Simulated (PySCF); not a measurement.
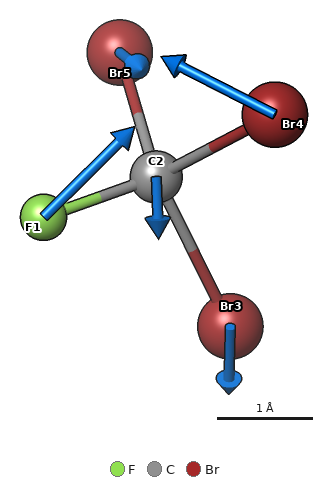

This is a relaxation of CBr$_{3}$F. The starting structure is drawn; blue arrows show the displacements, 20 times their true length. The two geometries are superimposed by the best rigid fit.

The picture is a ball-and-stick view, seen from a free direction.

The start comes from MMFF94s. Its atoms were then displaced at random by about 0.03 Å.

The calculation used PBE0-D3(BJ)/def2-SVP geometry optimisation, gas phase (PySCF). 

Describe the change and its energy.

Answer. Br4 moves most after the best rigid fit: 0.070 Å. Largest moves by element: Br 0.070 Å, F 0.069 Å, C 0.034 Å. Near-neighbour distances that change, for instance: F1–C2 1.384 → 1.325 Å, C2–Br4 1.957 → 1.935 Å, C2–Br3 1.923 → 1.935 Å. Bond angles that change, for instance: F1–C2–Br3 105.3° → 108.5°, Br4–C2–Br5 113.5° → 110.4°, Br3–C2–Br4 107.3° → 110.3°. Over 5 geometry steps the energy falls by 3.30 kcal/mol. Cost: 55 s on 1 thread of Arm Neoverse V1 (shared host).
